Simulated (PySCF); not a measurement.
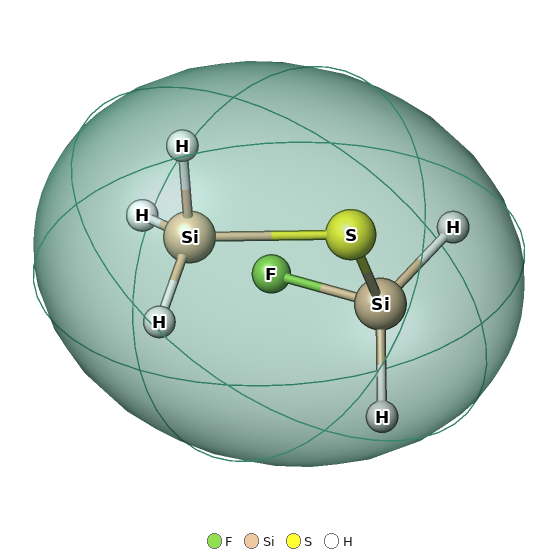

The ellipsoid shows the static dipole polarisability: its half-axes are proportional to the principal values. Geometry: a frame of a GFN2-xTB molecular-dynamics simulation, not a minimum. Level of theory: PBE0/def2-SVPD (PySCF 2.14.0).

Give the principal values, the mean and the anisotropy.

Principal values 62.6, 65.5, 89.6 bohr³; mean 72.6 bohr³ (10.75 Å³); anisotropy 25.7 bohr³, so the longest axis is 1.43 times the shortest.

The TDDFT PBE0/def2-SVPD run behind this (9 atoms in its input) needed 7 s of wall time on one thread of Arm Neoverse V2, with a peak memory of 0.64 GiB. The host was shared with other jobs.
